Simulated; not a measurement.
Single-point calculation, with input and output: Sn$_{2}$Pb

System: Sn$_{2}$Pb (I4/mmm, 3 atoms in the cell).
Method: DFT, PBE, plane waves, norm-conserving potentials, no spin polarisation.

The structure was built on a prototype by a generator; it need not be a known phase. Figures and captions count atoms from 1; the log counts them from 0 in places.

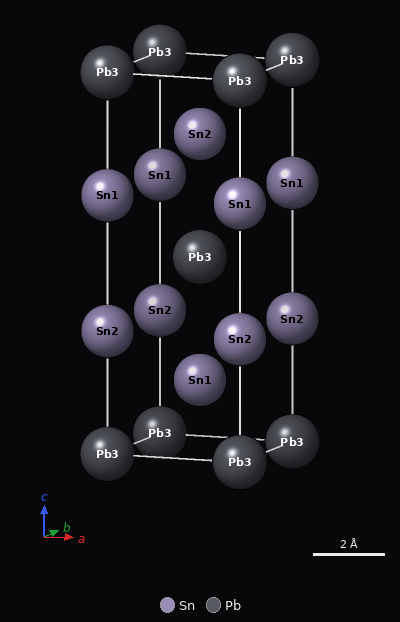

Fig. 1: The structure as given in the input (spheres-only view of the cell 2 times as large as that of the calculation, set on its symmetry axes, seen slightly off an axis; atoms are numbered from 1 in the order of the input).

### Input file
```yaml
crystal:
  lattice:
    - [-2.0087459835, 2.0087459835, 5.4493426339]
    - [2.0087459835, -2.0087459835, 5.4493426339]
    - [2.0087459835, 2.0087459835, -5.4493426339]
  atoms:
    - { symbol: Sn, position: [0.6777572489, 0.6777572489, 0.0] }
    - { symbol: Sn, position: [0.3222427511, 0.3222427511, 0.0] }
    - { symbol: Pb, position: [0.0, 0.0, 0.0] }
kpoints:
  mp_grid: { grid: [16, 16, 16] }
hamiltonian:
  xc: pbe
  pseudopotentials: { kind: nc, accuracy: standard }
scf:
  occupations: { method: fermi_dirac, width: 0.025 }
output:
  forces: true
  eigenvalues: true
  stress: true
```

Run as:
```bash
dft run input.yaml --threads 1 --pin off --max-ram 2560MiB --backend cpu --events-out ev --progress --plain --runs-dir out
```

### What the program printed
```
basis.fft_grid_basis auto: the FFT boxes are laid along the combinations [[1, 0, 1], [0, 1, 1], [0, 0, 1]] of the cell's own vectors, 4.017, 4.017 and 6.145 Å long. The dense box has 45×45×64 points. Along the cell's own vectors, as sized, it would have 64×64×64, 2.02 times as many. Of the 16 symmetry operations that the crystal satisfies within crystal.symmetry.tolerance (time reversal apart; of a slab, those that keep its plane) the dense box along the cell's own vectors carries 16, and the one as laid loses 12 of those. basis.fft_grid_basis: typed keeps the cell's own vectors: state it where this run's energies or levels are differenced outside the engine with another run's, or held beside a run that keeps those vectors.
Engine: dft, aarch64-unknown-linux-gnu
Pseudopotentials: kind: nc
Pseudopotential: Sn, nc, valence charge 14, recommended cutoff 979.609905 eV (normal), Sn.nc.paw (PseudoDojo's, or run here from an input of PseudoDojo's; its table is named by hamiltonian.pseudopotentials.accuracy)
Pseudopotential: Pb, nc, valence charge 14, recommended cutoff 850 eV (normal), Pb.nc.paw (PseudoDojo's, or run here from an input of PseudoDojo's; its table is named by hamiltonian.pseudopotentials.accuracy)
Functional definition: PBE
  parameter kappa = 0.804
  parameter beta = 0.06672455060314922
  exchange = pbe_x(kappa = kappa, mu = beta*pi^2/3)
  correlation = pbe_c(beta = beta)
Crystal: 3 atoms, lattice volume = 87.954 Å³
Basis set: ecut = 979.609905 eV, 6179 PW (Γ), FFT grids on a1+a3, a2+a3, a3, exchange–correlation on 90×90×128 points (8 copies of the dense FFT grid, shifted against one another)
Bands: 26, of which v1, the nominal top of the filled ones, is band 21 counted from 1 (20 counted from 0)
Symmetry: 16 space group operations
Space group: I4/mmm (ITA 139), of the structure as read, at distance tolerance 4.4e-5 Å
k-points: 349 of 4096
Non-local potential: Sn, projectors of the file, l = 0: 2, l = 1: 2, l = 2: 2, l = 3: 2
Non-local potential: Pb, projectors of the file, l = 0: 3, l = 1: 2, l = 2: 2, l = 3: 1
Initial density: superposition of atomic densities (chi_scale 0.1, normalization cell, long waves kept (reshape's long-wave potential 0.01 eV rms))
Initial wavefunctions: pseudopotential atomic-orbital guess
Functional: x = pbe(κ = 0.804, μ = 0.2195149727645171), c = pbe(β = 0.06672455060314922)
SCF iter   1: F=—  HF=-6192.605769 eV  |F-HF|=—  |Δ(HF+E_count)|=         —  Δρ=2.24e-2  dr2=1.83e0  ethr=3.10e-3  ⟨swp⟩=5.6  Hψ=37896  notcnv=0
preconditioner: auto → Kerker (q_TF=auto, 2.412 Å⁻¹)  [metal: Δε(μ)=0.003 eV  Ē_g=18.114 eV  σ=0.025 eV  W_gap=0.03  n_scr=24 (ndim 8)  ℏωp=25.7 eV  f_vac=0.000  D(μ)=1.89/eV (n_scr^D=10)]
SCF iter   2: F=—  HF=-6192.277796 eV  |F-HF|=—  |Δ(HF+E_count)|=   3.28e-1  Δρ=1.42e-2  dr2=8.20e-1  ethr=3.10e-3  ⟨swp⟩=1.5  Hψ=12065  notcnv=0  defer=52
SCF iter   3: F=—  HF=-6192.041163 eV  |F-HF|=—  |Δ(HF+E_count)|=   2.37e-1  Δρ=2.69e-3  dr2=4.78e-3  ethr=1.95e-3  ⟨swp⟩=3.1  Hψ=15679  notcnv=0  defer=201
SCF iter   4: F=—  HF=-6192.040608 eV  |F-HF|=—  |Δ(HF+E_count)|=   5.56e-4  Δρ=7.15e-4  dr2=7.78e-4  ethr=1.14e-5  ⟨swp⟩=2.1  Hψ=16325  notcnv=0  defer=211
SCF iter   5: F=—  HF=-6192.040488 eV  |F-HF|=—  |Δ(HF+E_count)|=   1.20e-4  Δρ=2.43e-4  dr2=7.50e-5  ethr=1.85e-6  ⟨swp⟩=2.9  Hψ=15854  notcnv=0  defer=211
SCF iter   6: F=—  HF=-6192.040403 eV  |F-HF|=—  |Δ(HF+E_count)|=   8.52e-5  Δρ=8.27e-5  dr2=6.28e-6  ethr=1.79e-7  ⟨swp⟩=2.0  Hψ=16012  notcnv=0  defer=211
SCF iter   7: F=—  HF=-6192.040402 eV  |F-HF|=—  |Δ(HF+E_count)|=   1.26e-6  Δρ=1.77e-5  dr2=4.26e-7  ethr=1.50e-8  ⟨swp⟩=2.0  Hψ=16115  notcnv=0  defer=211
SCF iter   8: F=-6192.040402 eV  HF=-6192.040402 eV  |F-HF|=4.65e-9  |Δ(HF+E_count)|=   2.86e-8  Δρ=3.27e-6  dr2=1.55e-8  ethr=2.38e-10  ⟨swp⟩=8.6  Hψ=41347  notcnv=0
SCF 1 converged in 8 iterations: F = -6192.040402 eV  dr2 = 1.55e-8
SCF converged after 8 iterations
Free energy (F): -6192.040402 eV
Harris-Foulkes:  -6192.040402 eV  (|F-HF|=4.65e-9)
Internal energy: -6192.036801 eV  (E = F + TS)
E sigma→0 (E₀):  -6192.038602 eV
Entropy (-TS):   -0.003600 eV (-1.200 meV/atom)
Fermi energy:    10.668520 eV
--- Per-component energies (eV) ---
  E_band       = -206.521013
  E_kinetic    = 3493.146394
  E_local      = -2873.948766  (includes V_loc(G=0)·N_el)
  E_nonlocal   = -2412.367417
  E_hartree    = 1288.953249
  E_xc         = -1731.627500
  E_vxc        = -991.253027  (∫ρ·V_xc dr)
  E_ewald      = -3956.192762
  E_smearing   = -0.003600  (= −TS)
  E_closure    = 0.000000  (closes the sum)
  Σ components = -6192.040402   (vs F -6192.040402, Δ=0.00e0)
--- Forces (eV/Å), atoms counted from 1 ---
  atom   1  Sn     0.00000000     0.00000000    -0.00039520
  atom   2  Sn     0.00000000     0.00000000     0.00039520
  atom   3  Pb    -0.00000000     0.00000000     0.00000000
  max |Σ_I F_I| component: 1.08e-19 eV/Å
--- Stress (GPa, compression-positive) ---
       -0.083797       0.000000       0.000000
        0.000000      -0.083797       0.000000
        0.000000       0.000000      -0.096579
  P = ⅓ Tr σ = -0.0881 GPa (-0.881 kbar)
--- Band table (eV; the first three rows and the last of 349) ---
  k-point 0: bands = ["-10.8469", "-10.8334", "-10.8116", "-10.8116", "-10.8021", "-10.7599", "-10.7371", "-10.7371", "-10.7340", "-10.6882", "-6.3558", "-6.3321", "-6.3013", "-6.3013", "-6.2878", "-0.4307", "4.0063", "5.3183", "10.0428", "10.5205", "10.8194", "10.8194", "11.5825", "11.5825", "14.9594", "15.8565"]
  k-point 1: bands = ["-10.8486", "-10.8321", "-10.8174", "-10.8102", "-10.7952", "-10.7640", "-10.7421", "-10.7334", "-10.7292", "-10.6881", "-6.3518", "-6.3303", "-6.3024", "-6.3022", "-6.2895", "-0.3576", "4.0376", "5.3645", "9.2839", "9.8752", "10.5607", "11.3175", "11.7465", "12.4114", "15.3489", "16.2441"]
  k-point 2: bands = ["-10.8533", "-10.8295", "-10.8233", "-10.8052", "-10.7860", "-10.7701", "-10.7478", "-10.7285", "-10.7244", "-10.6880", "-6.3402", "-6.3254", "-6.3055", "-6.3048", "-6.2948", "-0.1388", "4.1182", "5.4754", "8.4582", "9.1039", "9.9811", "10.7190", "13.0831", "13.7174", "15.1620", "16.3208"]
  k-point 348: bands = ["-10.8455", "-10.8347", "-10.8216", "-10.8167", "-10.8167", "-10.7413", "-10.7328", "-10.7323", "-10.7323", "-10.6895", "-6.3557", "-6.3248", "-6.2983", "-6.2983", "-6.2879", "0.7268", "1.0444", "7.0371", "9.6820", "9.6820", "11.6484", "13.5091", "13.9606", "14.3020", "14.8701", "14.8701"]
```

### Key numbers

```csv
quantity,value
outcome,converged
space group (tolerance 0.01 Å),I4/mmm (139)
electrons treated,42
free energy,−6192.0404 eV
Fermi energy,10.669 eV
gap on the k-point mesh,none (metallic)
pressure,−0.09 GPa
largest force (length of the vector),under 0.001 eV/Å
hardware,"1 thread of Arm Neoverse V1, 24 GiB of memory available, shared host"
wall time,2.3 min
peak memory,1.6 GiB
```

### Remarks

Settings chosen away from the usual ones: hamiltonian.pseudopotentials set to {"kind": "nc", "accuracy": "standard"}; scf.occupations.method set to fermi_dirac (from gaussian); scf.occupations.width set to 0.025 (from 0.1); basis.ecutwfc removed. Spin–orbit coupling is left out, which matters for Pb.
